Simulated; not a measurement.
**AlH₃O₃···H₂: density, localisation and related maps**

Input file:

```
crystal:
  periodic: [false, false, false]
  atoms:
    - {symbol: Al, position_ang: [-0.000690, 0.479152, 0.132759]}
    - {symbol: H, position_ang: [1.016392, -1.572857, -0.581835]}
    - {symbol: O, position_ang: [0.326301, 1.036037, -1.429961]}
    - {symbol: O, position_ang: [-1.496542, -0.127629, 0.655020]}
    - {symbol: H, position_ang: [0.421452, -1.841555, -0.207867]}
    - {symbol: O, position_ang: [1.218537, 0.716084, 1.276196]}
    - {symbol: H, position_ang: [-0.292656, 1.005012, -2.155031]}
    - {symbol: H, position_ang: [-2.278552, -0.198103, 0.112773]}
    - {symbol: H, position_ang: [1.085659, 0.503760, 2.197947]}
basis:
  gaussian: {orbitals: def2-TZVPP}
hamiltonian: {xc: pbe0, dispersion: d4}
output: {orbitals: {seedname: orbitals}}
```

Run with:

```sh
dft run in.yaml --threads 4 --pin off --events-out ev --progress --plain --max-ram 9574MiB
```

The product side of a reaction path; geometry: PBE0-D4/def2-TZVP.

The calculation used RKS PBE0-D4/def2-TZVPP.

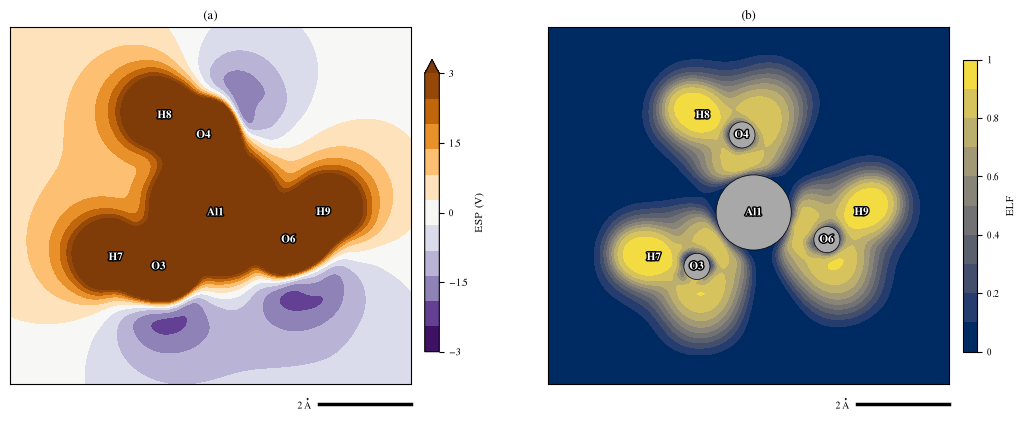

Figure 1. (a) molecular electrostatic potential; (b) electron localisation function on the plane of atoms Al1, O3 and H7. Grey discs cover the atomic cores in the ELF map.

### What do the fields say about this system?

The plane passes through Al, O and H nuclei. Al1···H7 (2.37 Å): the ELF climbs to about 0.95 towards the hydrogen. Al–O (1.69 Å): the ELF peaks at about 0.90 in the valence shell of O, 0.6 Å from its nucleus, and is about 0.50 at the midpoint. O–H (0.95 Å): the ELF climbs to about 1 towards the hydrogen: a covalent bond by its length. The ELF also peaks beside O3, O6 and O4, away from the bonds: lone-pair regions. Outside the dense part of the complex the potential is most negative (−2.1 V) near O6.

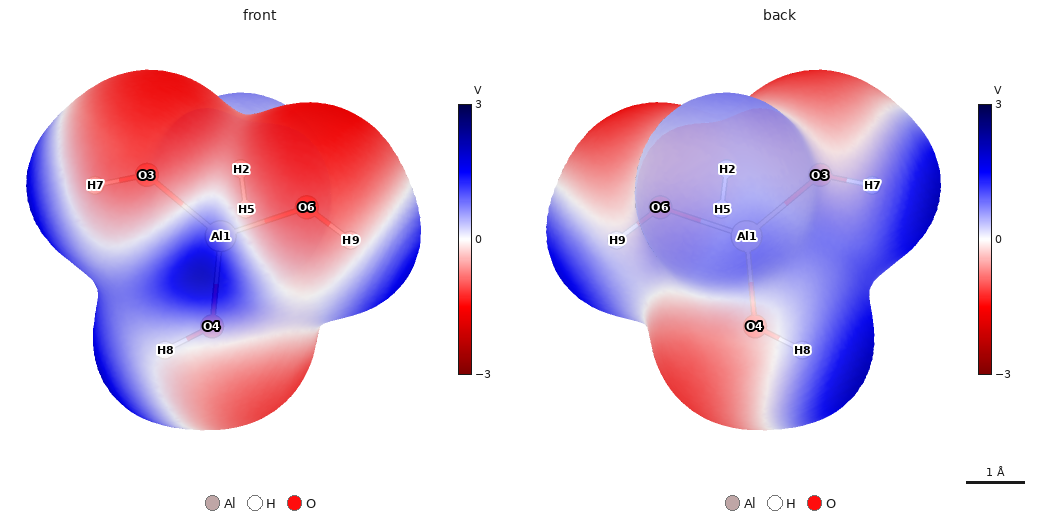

Figure 2. The molecular electrostatic potential painted on the density surface at 0.001 e/bohr³, seen from the front and from behind; the colour scale runs from red (negative) to blue (positive).

### Which sites attract a positive test charge, and which a negative one?

A positive charge is drawn to the negative regions and a negative charge to the positive ones. The most negative region (about −1.6 V) lies over O6, the most positive (about +2.0 V) over Al1, H7 and H8. O6 is a likely acceptor of a hydrogen bond.

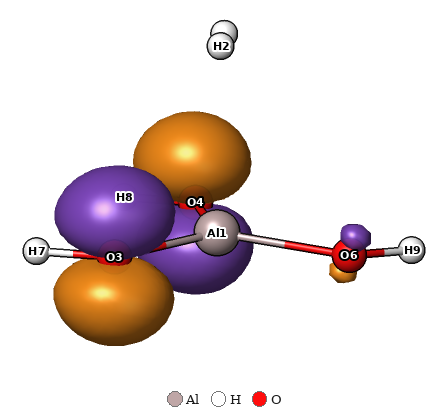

Figure 3. The HOMO−1 at ±0.2 Å⁻³ᐟ² (orange and purple are the two phases), seen from one side.

### Describe this orbital and give its energy.

Its weight (Hirshfeld) is mainly on O4 (about 40 %) and O3 (about 40 %); largely a combination of lone pairs on O4 and O3. Its energy is −9.00 eV.

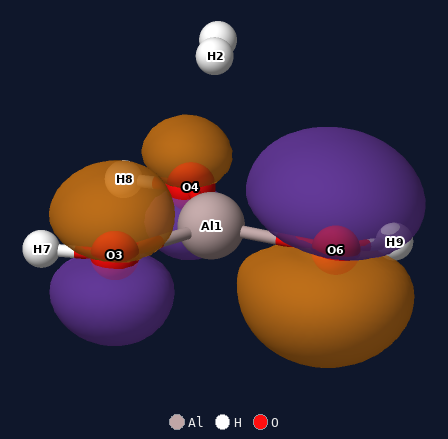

Figure 4. The HOMO at ±0.1 Å⁻³ᐟ² (orange and purple are the two phases), seen from one side.

### Where does this orbital lie, and at what energy?

Its weight (Hirshfeld) is mainly on O6 (about 65 %) and O3 (about 15 %). Its energy is −8.82 eV.

A run of the PBE0-D4/def2-TZVPP calculation behind this (9 atoms in its input) took 1.6 s of wall time on 4 threads of Arm Neoverse V1. The host was shared with other jobs. The program was a development build.
